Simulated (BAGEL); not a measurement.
# Si2H4OF2 (SMILES O[SiH](F)[SiH2]F) at RI-MP2/def2-SVP (density fitting with cc-pvqz-jkfit)

Aim: the energy change on altering one bond length of Si2H4OF2 at RI-MP2/def2-SVP (density fitting with cc-pvqz-jkfit), from 2 runs. 

The calculation is run with BAGEL 1.2.2.

**1. The system as given**

Si2H4OF2 has 9 atoms, charge 0, and is taken as a singlet. As SMILES, `O[SiH](F)[SiH2]F`. Geometry: relaxed at PBE0-D4/def2-TZVP. This is one conformer, not always the lowest.

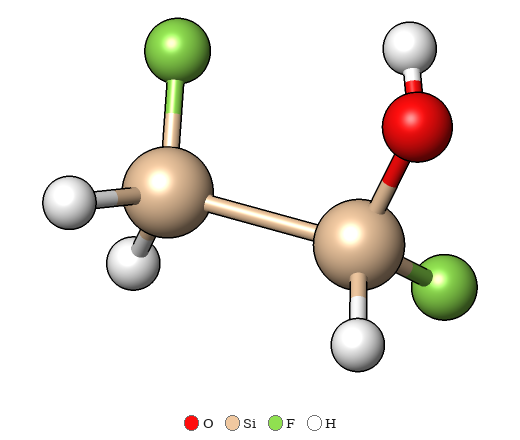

Viewed from a chosen angle; oxygen red, silicon light orange, fluorine green, hydrogen white.

**2. The energy at RI-MP2/def2-SVP (density fitting with cc-pvqz-jkfit)**

File calc.json:

```json
{ "bagel": [

{
  "title": "molecule",
  "basis": "svp",
  "df_basis": "cc-pvqz-jkfit",
  "angstrom": true,
  "geometry": [
    { "atom": "O", "xyz": [    0.844300,    1.766700,   -0.485000 ] },
    { "atom": "Si", "xyz": [    0.969400,    0.137800,   -0.453100 ] },
    { "atom": "F", "xyz": [    0.986700,   -0.459700,   -1.938500 ] },
    { "atom": "Si", "xyz": [   -0.894000,   -0.772400,    0.668300 ] },
    { "atom": "F", "xyz": [   -2.133900,    0.202600,    0.333800 ] },
    { "atom": "H", "xyz": [   -0.014200,    2.154900,   -0.665100 ] },
    { "atom": "H", "xyz": [    2.284600,   -0.163900,    0.153800 ] },
    { "atom": "H", "xyz": [   -1.253000,   -2.143900,    0.226600 ] },
    { "atom": "H", "xyz": [   -0.701500,   -0.768300,    2.142300 ] }
  ]
},
{
  "title": "hf",
  "charge": 0
},
{
  "title": "mp2",
  "charge": 0,
  "ncore": 13
}

]}
```

Command:

```sh
$ BAGEL_NUM_THREADS=1 BAGEL calc.json > calc.out
```

The log of the run:

```text
* using 1 threads per process

  ===============================================================
  ===============================================================

  *** Geometry ***

  { "atom" : "O", "xyz" : [      1.595496,      3.338579,     -0.916517 ] },
  { "atom" : "Si", "xyz" : [      1.831901,      0.260404,     -0.856235 ] },
  { "atom" : "F", "xyz" : [      1.864593,     -0.868707,     -3.663234 ] },
  { "atom" : "Si", "xyz" : [     -1.689415,     -1.459624,      1.262904 ] },
  { "atom" : "F", "xyz" : [     -4.032487,      0.382859,      0.630791 ] },
  { "atom" : "H", "xyz" : [     -0.026834,      4.072171,     -1.256857 ] },
  { "atom" : "H", "xyz" : [      4.317268,     -0.309726,      0.290640 ] },
  { "atom" : "H", "xyz" : [     -2.367827,     -4.051384,      0.428212 ] },
  { "atom" : "H", "xyz" : [     -1.325643,     -1.451877,      4.048360 ] },

  Number of auxiliary basis functions:      818

  Since a DF basis is specified, we compute 2- and 3-index integrals:
    o Being stored without compression. Storage requirement is 0.063 GB

  Number of basis functions:       98
  Number of electrons      :       58

    * METHOD: MOLECULE                             1.06

  *** RHF ***

  === Nuclear Repulsion ===
   307.6913627647

      * DIIS with orbital gradients will be used.

  === RHF iteration (svp) ===
      0       -853.33755822          0.02135508           0.24
      1       -853.54713418          0.01431772           0.23
      2       -853.68272267          0.00106898           0.23
      3       -853.68412551          0.00018700           0.25
      4       -853.68416043          0.00007754           0.24
      5       -853.68416560          0.00001798           0.23
      6       -853.68416607          0.00000482           0.23
      7       -853.68416611          0.00000145           0.23
      8       -853.68416611          0.00000064           0.23
      9       -853.68416611          0.00000020           0.23
     10       -853.68416611          0.00000005           0.23
     11       -853.68416611          0.00000003           0.23
     12       -853.68416611          0.00000001           0.24
    * SCF iteration converged.

    * Permanent dipole moment:
           (    0.075116,     0.198972,    -0.505517) a.u.

    * METHOD: HF                                   3.50

  *** RHF ***

  === Nuclear Repulsion ===
   307.6913627647

      * DIIS with orbital gradients will be used.

  === RHF iteration (svp) ===
      0       -853.68416611          0.00000000           0.25
    * SCF iteration converged.

    * Permanent dipole moment:
           (    0.075116,     0.198971,    -0.505517) a.u.

  === DF-MP2 calculation ===

    * freezing 13 orbitals
    * 3-index integral transformation done
    * assembly done

      MP2 correlation energy:   -0.7438249717      0.13

      MP2 total energy:       -854.4279910836

    * METHOD: MP2                                  0.64

  ===============================================================
```

It took 5.7 s on 1 thread of Intel Xeon Platinum 8259CL at 2.50GHz (Skylake/Cascade Lake), shared host; peak memory 0.22 GiB.

**3. The distorted shape, same level**

File calc.json:

```json
{ "bagel": [

{
  "title": "molecule",
  "basis": "svp",
  "df_basis": "cc-pvqz-jkfit",
  "angstrom": "true",
  "geometry": [
    { "atom": "O", "xyz": [       0.647016,       1.811956,      -0.576037 ] },
    { "atom": "Si", "xyz": [       0.772116,       0.183056,      -0.544137 ] },
    { "atom": "F", "xyz": [       0.789416,      -0.414444,      -2.029537 ] },
    { "atom": "Si", "xyz": [      -1.091284,      -0.727144,       0.577263 ] },
    { "atom": "F", "xyz": [      -2.331184,       0.247856,       0.242763 ] },
    { "atom": "H", "xyz": [      -0.211484,       2.200156,      -0.756137 ] },
    { "atom": "H", "xyz": [       2.284600,      -0.163900,       0.153800 ] },
    { "atom": "H", "xyz": [      -1.450284,      -2.098644,       0.135563 ] },
    { "atom": "H", "xyz": [      -0.898784,      -0.723044,       2.051263 ] }
  ]
},

{ "title": "hf" },

{ "title": "mp2", "ncore": 13 }

]}
```

Command:

```sh
$ BAGEL_NUM_THREADS=1 BAGEL calc.json > calc.out
```

The log of the run:

```text
* using 1 threads per process

  ===============================================================
  ===============================================================

  *** Geometry ***

  { "atom" : "O", "xyz" : [      1.222683,      3.424101,     -1.088552 ] },
  { "atom" : "Si", "xyz" : [      1.459088,      0.345926,     -1.028270 ] },
  { "atom" : "F", "xyz" : [      1.491780,     -0.783186,     -3.835269 ] },
  { "atom" : "Si", "xyz" : [     -2.062228,     -1.374103,      1.090869 ] },
  { "atom" : "F", "xyz" : [     -4.405299,      0.468380,      0.458756 ] },
  { "atom" : "H", "xyz" : [     -0.399647,      4.157692,     -1.428892 ] },
  { "atom" : "H", "xyz" : [      4.317268,     -0.309726,      0.290640 ] },
  { "atom" : "H", "xyz" : [     -2.740640,     -3.965862,      0.256177 ] },
  { "atom" : "H", "xyz" : [     -1.698456,     -1.366355,      3.876325 ] },

  Number of auxiliary basis functions:      818

  Since a DF basis is specified, we compute 2- and 3-index integrals:
    o Being stored without compression. Storage requirement is 0.063 GB

  Number of basis functions:       98
  Number of electrons      :       58

    * METHOD: MOLECULE                             1.10

  *** RHF ***

  === Nuclear Repulsion ===
   306.6216874739

      * DIIS with orbital gradients will be used.

  === RHF iteration (svp) ===
      0       -853.32088821          0.02137655           0.27
      1       -853.53042399          0.01438810           0.23
      2       -853.66773203          0.00106446           0.25
      3       -853.66919070          0.00018630           0.25
      4       -853.66922814          0.00007441           0.23
      5       -853.66923309          0.00001883           0.24
      6       -853.66923358          0.00000494           0.23
      7       -853.66923362          0.00000141           0.24
      8       -853.66923363          0.00000062           0.25
      9       -853.66923363          0.00000021           0.22
     10       -853.66923363          0.00000005           0.22
     11       -853.66923363          0.00000003           0.22
     12       -853.66923363          0.00000001           0.22
    * SCF iteration converged.

    * Permanent dipole moment:
           (    0.236727,     0.180928,    -0.466098) a.u.

    * METHOD: HF                                   3.56

  *** RHF ***

  === Nuclear Repulsion ===
   306.6216874739

      * DIIS with orbital gradients will be used.

  === RHF iteration (svp) ===
      0       -853.66923363          0.00000000           0.23
    * SCF iteration converged.

    * Permanent dipole moment:
           (    0.236727,     0.180927,    -0.466098) a.u.

  === DF-MP2 calculation ===

    * freezing 13 orbitals
    * 3-index integral transformation done
    * assembly done

      MP2 correlation energy:   -0.7448399694      0.13

      MP2 total energy:       -854.4140735981

    * METHOD: MP2                                  0.62

  ===============================================================
```

It took 5.7 s on 1 thread of Intel Xeon Platinum 8259CL at 2.50GHz (Skylake/Cascade Lake), shared host; peak memory 0.22 GiB.

**4. Outcome**

At RI-MP2/def2-SVP (density fitting with cc-pvqz-jkfit), 13 core orbitals frozen:

| quantity | value |
| --- | --- |
| first shape: total energy | -854.42799 Eh |
| first shape: correlation energy (13 core orbitals frozen) | -743.8 mEh |
| distorted shape: total energy | -854.41407 Eh |
| distorted shape: correlation energy (13 core orbitals frozen) | -744.8 mEh |
| energy change with the Si2–H7 bond stretched from 1.480 to 1.702 Å | 0.379 eV |

In words: With the Si2–H7 bond stretched from 1.480 to 1.702 Å the energy rises by 0.38 eV (8.7 kcal/mol). The first shape isn't relaxed at this level, so the change isn't measured from a minimum.
